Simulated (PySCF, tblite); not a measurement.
# C₅H₅F₃O₂SSi: excited states

Aim: compute the excited states of C₅H₅F₃O₂SSi (`O=S(=O)(C1=CC=C[SiH2]1)C(F)(F)F`).

Computed with tblite 0.8.0 and PySCF 2.14.0 and routines of our own; the level stands in each step. Atoms count from 0.

## (1) The system as given

17 atoms, charge 0, multiplicity 1; geometry from: force field or distance geometry start.

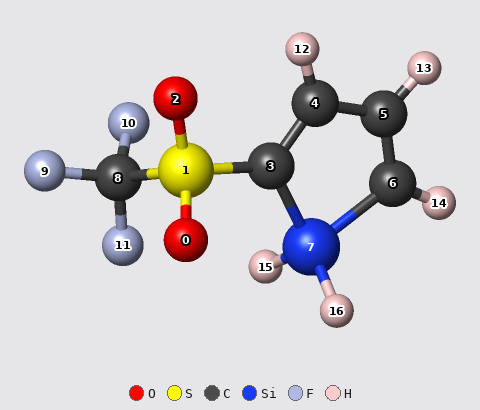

The starting geometry (oxygen red, sulfur yellow, carbon dark grey, silicon blue, fluorine light blue, hydrogen pink).

## (2) Relaxing the molecule with GFN2-xTB

Job settings and geometry (Å):

```
{"job": {"kind": "relax", "xc": "GFN2-xTB", "basis": "xTB"}, "charge": 0, "multiplicity": 1}
O     -1.698300    -2.082100    -0.107800
S     -1.595300    -0.721200     0.408500
O     -2.106100    -0.456000     1.753800
C      0.065300    -0.285600     0.386200
C      0.709900     0.298600     1.423900
C      2.106500     0.587800     1.142300
C      2.538700     0.220500    -0.080900
Si     1.152500    -0.583300    -1.063200
C     -2.321700     0.453200    -0.768900
F     -3.692700     0.418100    -0.767000
F     -1.973900     1.744300    -0.504900
F     -1.936200     0.207300    -2.051300
H      0.258400     0.558900     2.380700
H      2.745000     1.064200     1.885000
H      3.527200     0.340400    -0.483200
H      0.764300     0.253000    -2.214700
H      1.449400    -2.006200    -1.348400
```

Launch:

```console
OMP_NUM_THREADS=1 python excited_run.py task.json out
```

The driver reads the jobs from task.json and runs them one after another.

The program printed:

```text
step      E/eV     max force
  0   -1100.96062    3.590
  1   -1101.22004    1.306
  2   -1101.25078    0.489
  3   -1101.27101    0.467
  4   -1101.29431    0.518
  5   -1101.30449    0.342
  6   -1101.31730    0.367
  7   -1101.32483    0.295
  8   -1101.32868    0.143
  9   -1101.33043    0.092
 10   -1101.33167    0.114
 11   -1101.33255    0.094
 12   -1101.33317    0.054
 13   -1101.33361    0.058
 14   -1101.33394    0.054
 15   -1101.33423    0.052
 16   -1101.33459    0.051
 17   -1101.33507    0.085
 18   -1101.33560    0.088
 19   -1101.33607    0.060
 20   -1101.33645    0.050
 21   -1101.33682    0.055
 22   -1101.33720    0.071
 23   -1101.33755    0.054
 24   -1101.33781    0.042
 25   -1101.33802    0.041
 26   -1101.33823    0.041
 27   -1101.33843    0.038
 28   -1101.33859    0.033
 29   -1101.33869    0.023
 30   -1101.33877    0.025
 31   -1101.33886    0.024
 32   -1101.33898    0.028
 33   -1101.33910    0.030
 34   -1101.33923    0.026
 35   -1101.33936    0.026
 36   -1101.33953    0.038
 37   -1101.33975    0.042
 38   -1101.33998    0.037
 39   -1101.34013    0.028
 40   -1101.34024    0.028
 41   -1101.34034    0.028
 42   -1101.34047    0.030
 43   -1101.34058    0.024
 44   -1101.34067    0.025
 45   -1101.34075    0.028
 46   -1101.34087    0.031
 47   -1101.34104    0.037
 48   -1101.34122    0.035
 49   -1101.34138    0.029
 50   -1101.34151    0.029
 51   -1101.34162    0.032
 52   -1101.34173    0.030
 53   -1101.34183    0.032
 54   -1101.34195    0.029
 55   -1101.34215    0.055
 56   -1101.34249    0.076
 57   -1101.34298    0.073
 58   -1101.34355    0.060
 59   -1101.34417    0.059
 60   -1101.34490    0.068
 61   -1101.34584    0.094
 62   -1101.34681    0.080
 63   -1101.34760    0.069
 64   -1101.34821    0.064
 65   -1101.34853    0.125
 66   -1101.34924    0.097
 67   -1101.34977    0.066
 68   -1101.35034    0.042
 69   -1101.35049    0.032
 70   -1101.35072    0.031
 71   -1101.35089    0.030
 72   -1101.35095    0.031
 73   -1101.35105    0.023
 74   -1101.35108    0.023
 75   -1101.35115    0.024
 76   -1101.35119    0.025
 77   -1101.35127    0.020
 78   -1101.35136    0.027
 79   -1101.35148    0.036
 80   -1101.35160    0.031
 81   -1101.35171    0.021
 82   -1101.35181    0.032
 83   -1101.35194    0.039
 84   -1101.35210    0.034
 85   -1101.35228    0.030
 86   -1101.35242    0.021
 87   -1101.35251    0.021
 88   -1101.35257    0.021
 89   -1101.35265    0.023
 90   -1101.35274    0.027
 91   -1101.35284    0.022
 92   -1101.35291    0.015
 93   -1101.35297    0.017
 94   -1101.35301    0.017
 95   -1101.35304    0.015
 96   -1101.35306    0.010
```

Along the way: (not every step is listed)

| step | energy from step 0 (eV) | largest force (eV/Å) |
| --- | --- | --- |
| 0 | 0.0000 | 3.5903 |
| 1 | -0.2594 | 1.3059 |
| 2 | -0.2902 | 0.4892 |
| 3 | -0.3104 | 0.4673 |
| 4 | -0.3337 | 0.5178 |
| 5 | -0.3439 | 0.3419 |
| 6 | -0.3567 | 0.3672 |
| 7 | -0.3642 | 0.2948 |
| 8 | -0.3681 | 0.1430 |
| 16 | -0.3740 | 0.0513 |
| 24 | -0.3772 | 0.0422 |
| 32 | -0.3784 | 0.0284 |
| 40 | -0.3796 | 0.0280 |
| 48 | -0.3806 | 0.0352 |
| 56 | -0.3819 | 0.0759 |
| 64 | -0.3876 | 0.0642 |
| 72 | -0.3903 | 0.0309 |
| 80 | -0.3910 | 0.0307 |
| 88 | -0.3919 | 0.0213 |
| 91 | -0.3922 | 0.0217 |
| 92 | -0.3923 | 0.0154 |
| 93 | -0.3923 | 0.0172 |
| 94 | -0.3924 | 0.0170 |
| 95 | -0.3924 | 0.0150 |
| 96 | -0.3924 | 0.0096 |

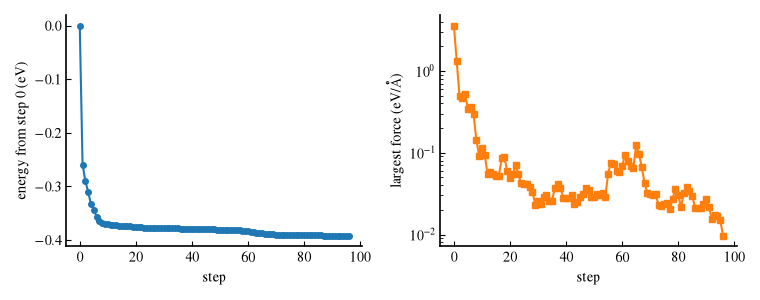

Energy and force, step by step.

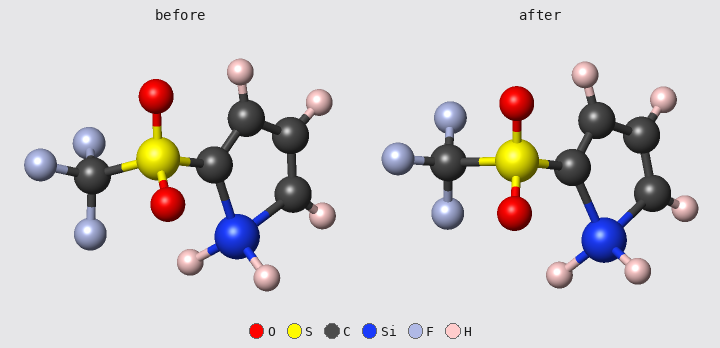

Before and after, at one scale.

Close pairs (by a distance rule), those that changed most:

| bond | before (Å) | after (Å) | change (Å) |
| --- | --- | --- | --- |
| S1–C8 | 1.815 | 1.897 | +0.082 |
| C3–Si7 | 1.836 | 1.889 | +0.053 |
| C8–F9 | 1.371 | 1.324 | -0.048 |
| S1–O2 | 1.463 | 1.429 | -0.035 |
| O0–S1 | 1.459 | 1.430 | -0.030 |
| C8–F10 | 1.363 | 1.336 | -0.027 |
| Si7–H16 | 1.481 | 1.458 | -0.024 |
| C8–F11 | 1.361 | 1.338 | -0.023 |

The final coordinates are the input of the step that follows.

## (3) Vibrational analysis with GFN2-xTB

Job settings and geometry (Å):

```
{"job": {"kind": "ir", "xc": "GFN2-xTB", "basis": "xTB"}, "charge": 0, "multiplicity": 1}
O     -1.793717    -1.998450    -0.461504
S     -1.586645    -0.845131     0.357481
O     -2.136318    -0.803020     1.675556
C      0.084465    -0.366331     0.303393
C      0.647051     0.397245     1.244823
C      2.048753     0.713288     1.013621
C      2.591999     0.199448    -0.100442
Si     1.306971    -0.812762    -1.065743
C     -2.379315     0.600459    -0.580988
F     -3.691678     0.481274    -0.705972
F     -2.110622     1.744193     0.055607
F     -1.839102     0.689872    -1.801942
H      0.123187     0.756993     2.117389
H      2.579537     1.327903     1.725092
H      3.622955     0.375334    -0.357138
H      0.931631    -0.206497    -2.338780
H      1.593850    -2.241789    -1.090361
```

The program printed:

```text
mode    cm-1     km/mol
  1      26.2      0.02
  2      38.0      0.26
  3      55.5      0.36
  4      96.0      4.93
  5     130.9      3.10
  6     140.7      7.01
  7     195.5      1.27
  8     253.4     11.40
  9     271.8      1.46
 10     282.7      4.69
 11     318.6      1.84
 12     360.8      3.16
 13     366.7      4.65
 14     453.6     77.10
 15     472.4      3.91
 16     475.3     28.52
 17     487.9     55.99
 18     512.0    192.95
 19     548.8    121.05
 20     583.4    183.84
 21     611.2     36.12
 22     644.3      1.03
 23     660.3     18.88
 24     723.7    180.47
 25     749.8     72.83
 26     789.5     33.76
 27     890.1      0.12
 28     912.9      0.15
 29     982.1     94.30
 30    1029.7     19.86
 31    1078.6    203.76
 32    1086.1    168.34
 33    1112.7     18.06
 34    1126.3     34.20
 35    1160.9    461.96
 36    1218.7      2.41
 37    1286.0    467.41
 38    1298.2      9.23
 39    1535.0     30.71
 40    1618.4     14.25
 41    2305.3    136.39
 42    2318.9    267.32
 43    3078.6     12.39
 44    3089.1     13.53
 45    3109.2     17.11
```

Which atoms move in the most intense modes:

| cm⁻¹ | km/mol | atoms |
| --- | --- | --- |
| 512 | 192.9 | H16 20 %, H15 16 %, S1 15 %, C6 12 % |
| 583 | 183.8 | S1 27 %, H15 16 %, Si7 12 % |
| 724 | 180.5 | H15 45 %, H16 43 % |
| 1079 | 203.8 | C8 55 %, F11 20 % |
| 1086 | 168.3 | C8 69 %, F10 20 % |
| 1161 | 462.0 | C8 24 %, O0 22 %, O2 21 %, S1 18 % |
| 1286 | 467.4 | S1 44 %, O2 28 %, O0 27 % |
| 2319 | 267.3 | H16 89 % |

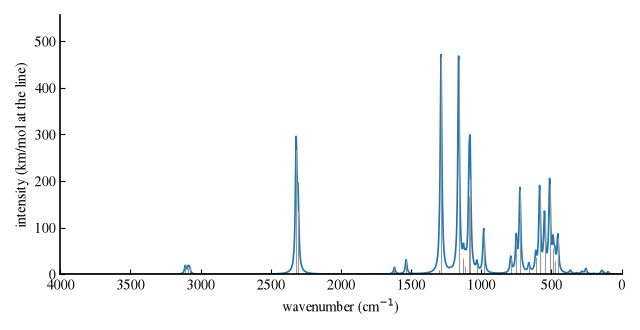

The infrared spectrum from these modes, unscaled. Lines are broadened to a width of 14 cm⁻¹ (Lorentzian).

## (4) Excited states: TDA BHandHLYP/def2-SVP

The job, as its differences from that of step 3:

```diff
@@ -1,2 +1,2 @@
-{"job": {"kind": "ir", "xc": "GFN2-xTB", "basis": "xTB"}, "charge": 0, "multiplicity": 1}
+{"job": {"kind": "states", "xc": "BHandHLYP", "basis": "def2-SVP", "tda": true, "soc": true, "nstates": 8, "ntriplets": 6, "nquad": 4}, "charge": 0, "multiplicity": 1}
 O     -1.793717    -1.998450    -0.461504
```

Method: TDA BHandHLYP/def2-SVP excited states, vertical, gas phase, spin-orbit mean-field couplings.

The program printed:

```text
coarse grid: 17208 points
cycle   1  E = -1329.5078336594  dE =  3.079e+00  |g| = 1.471e+00  |ddm| = 4.938e+00
cycle   2  E = -1329.0175723800  dE =  4.903e-01  |g| = 2.239e+00  |ddm| = 3.347e+00
cycle   3  E = -1329.9294487048  dE = -9.119e-01  |g| = 1.572e-01  |ddm| = 2.230e+00
cycle   4  E = -1329.9326297564  dE = -3.181e-03  |g| = 1.098e-01  |ddm| = 2.580e-01
cycle   5  E = -1329.9352077951  dE = -2.578e-03  |g| = 1.354e-02  |ddm| = 1.081e-01
cycle   6  E = -1329.9352523619  dE = -4.457e-05  |g| = 6.344e-03  |ddm| = 2.345e-02
cycle   7  E = -1329.9352622260  dE = -9.864e-06  |g| = 1.812e-03  |ddm| = 8.561e-03
final grid: 163800 points
cycle   8  E = -1330.0516798211  dE = -1.790e-05  |g| = 3.322e-03  |ddm| = 1.710e-02
cycle   9  E = -1330.0516792892  dE =  5.318e-07  |g| = 3.772e-03  |ddm| = 7.307e-03
cycle  10  E = -1330.0516823272  dE = -3.038e-06  |g| = 5.190e-04  |ddm| = 4.018e-03
cycle  11  E = -1330.0516823810  dE = -5.385e-08  |g| = 1.756e-04  |ddm| = 7.014e-04
cycle  12  E = -1330.0516823887  dE = -7.660e-09  |g| = 4.901e-05  |ddm| = 2.298e-04
cycle  13  E = -1330.0516823893  dE = -6.357e-10  |g| = 1.793e-05  |ddm| = 7.471e-05
converged SCF energy = -1330.0516823893

Singlet excitations
state   eV       nm        f     d(h-e)  d(exc)  Lambda  PR(NTO)  |dmu|/D   mu/D   main configurations
  1   4.7284   262.2   0.19014   0.317   2.666   0.798   1.097    1.045    6.624   H->L 0.95
  2   5.4357   228.1   0.00280   1.042   3.074   0.427   1.037    3.050    2.780   H-1->L 0.71, H-2->L 0.11
  3   5.9493   208.4   0.00054   0.849   3.147   0.465   1.069    2.391    3.475   H-2->L 0.45, H-1->L 0.18, H-4->L 0.16
  4   6.5938   188.0   0.01002   1.463   3.299   0.511   1.099    4.177    1.772   H-2->L 0.32, H-5->L 0.26, H-4->L 0.20
  5   7.0010   177.1   0.00670   2.075   3.560   0.534   1.072                     H-3->L 0.55, H-5->L 0.12, H-7->L 0.11
  6   7.1722   172.9   0.08868   0.459   3.059   0.640   1.538                     H-4->L 0.36, H-5->L 0.27, H->L+2 0.19
  7   7.3091   169.6   0.00222   2.508   3.680   0.424   1.059                     H-6->L 0.74
  8   7.3601   168.5   0.00071   1.757   3.193   0.356   1.087                     H->L+1 0.94

Triplet excitations (Tamm-Dancoff)
state   eV     d(h-e)  d(exc)  Lambda  PR(NTO)   main configurations
  1   2.5421   0.045   2.426   0.802   1.081   H->L 0.94
  2   4.6719   0.061   2.168   0.665   1.736   H-4->L 0.28, H->L+2 0.24, H-3->L 0.14
  3   5.0669   0.720   2.887   0.443   1.082   H-1->L 0.58, H-2->L 0.14
  4   5.5098   0.664   2.973   0.499   1.126   H-1->L 0.25, H-2->L 0.24, H-5->L 0.18
  5   6.1957   1.454   3.150   0.482   1.135   H-2->L 0.34, H-5->L 0.25, H-7->L 0.16
  6   6.6861   2.083   3.452   0.505   1.081   H-3->L 0.42, H-2->L 0.17, H-7->L 0.11
S1 - T1 = 2.1863 eV

Spin-orbit couplings |<S|Hso|T>| (cm-1)
             T1       T2       T3       T4       T5       T6
S0        0.444    0.770    8.339    4.334   10.318   11.248
S1        0.135    0.372    5.496    5.865    3.869    6.455
S2        3.898    8.351    2.269   17.241   14.484   19.040
S3        3.088    2.788   15.317    4.899   11.930   22.924
S4        3.907    5.426   13.614   12.815    8.187   22.322
S5        4.852    4.196   20.810   20.701   25.684    9.021
S6        1.284    2.052   16.127    8.491   16.466    6.240
S7        4.137    3.102   23.167   14.331    9.174   35.570
S8        4.705    2.605    2.613    1.709    4.757    4.857
T1 sublevels (cm-1): 0.000 0.001 0.001   radiative rates (1/s): 0.0151 0.00513 0.00367
```

Run time: 67 s. Hardware: 1 thread of Arm Neoverse V1, shared host; peak memory 0.92 GiB.

From this job:

| quantity | value |
| --- | --- |
| S1 less T1 | 2.19 eV |

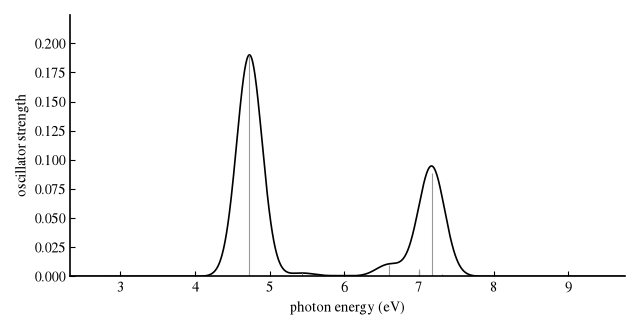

Absorption lines of the singlets. Lines are broadened to a width of 0.40 eV (Gaussian).

The fields below are evaluated on a grid from the run's orbitals.

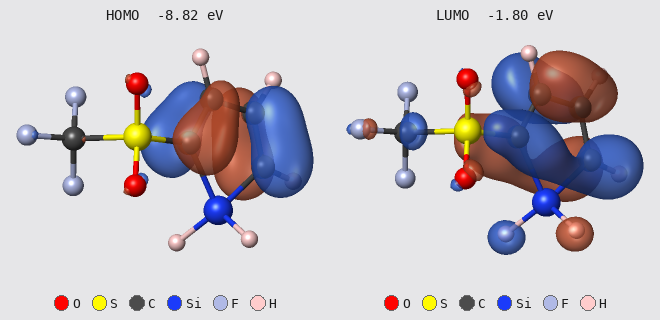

BHandHLYP/def2-SVP orbitals near the gap, drawn at the value that encloses 70 % of each; the two colours are the two signs.

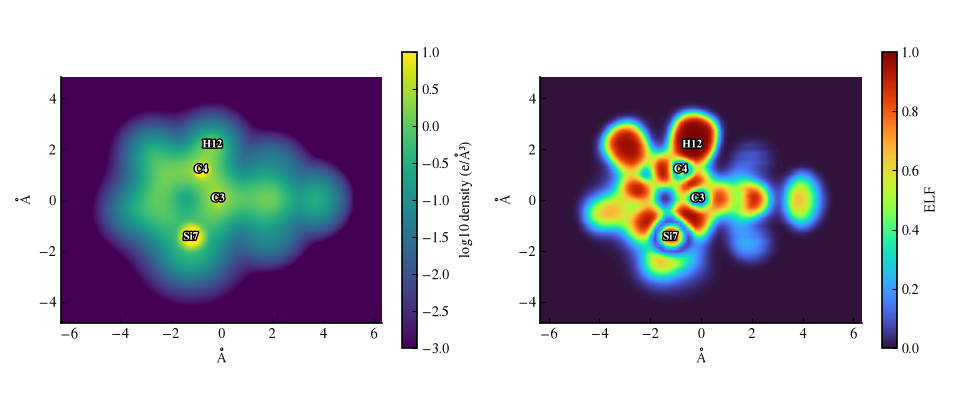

Density (left) and ELF (right) in a plane through or near 4 of the atoms.

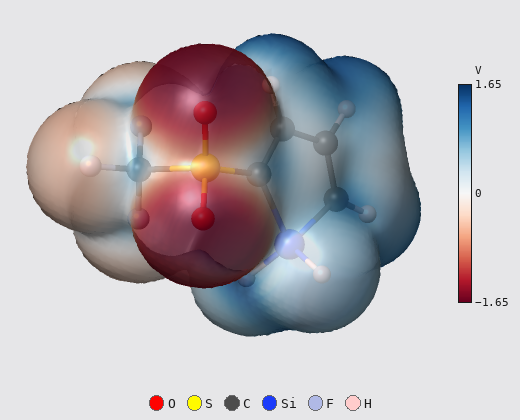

The potential that a unit positive charge feels on the 0.002 e/bohr³ surface, from -1.65 V near O0 to 1.59 V near H15.

## (5) What came out

```
                                   quantity                  value
  strongest single infrared mode (GFN2-xTB)  1286 cm⁻¹, 467 km/mol
               zero-point energy (GFN2-xTB)          57.9 kcal/mol
S1 less T1 (step 4, TDA BHandHLYP/def2-SVP)                2.19 eV
      surface potential, least and greatest     -1.65 V and 1.59 V
```

**Reading.** All 45 modes are real, so the xTB geometry is a minimum. The strongest single mode, at 1286 cm⁻¹, has its largest shares on S1, O2 and O0 (the list is cut at 3 atoms). Unscaled tight-binding wavenumbers are off by several per cent, some by more. Its intensities can rank the bands wrongly. In step 4, the number of triplets below S1 is 2, and the largest singlet-triplet spin-orbit coupling is S7–T6, 35.57 cm⁻¹. At BHandHLYP/def2-SVP, counted by nearest atom on the grid, the HOMO lies on C3, C6 about 29 % each; C5 19 %, the LUMO on C3, C4, C6 about 20 % each; C5 10 %.
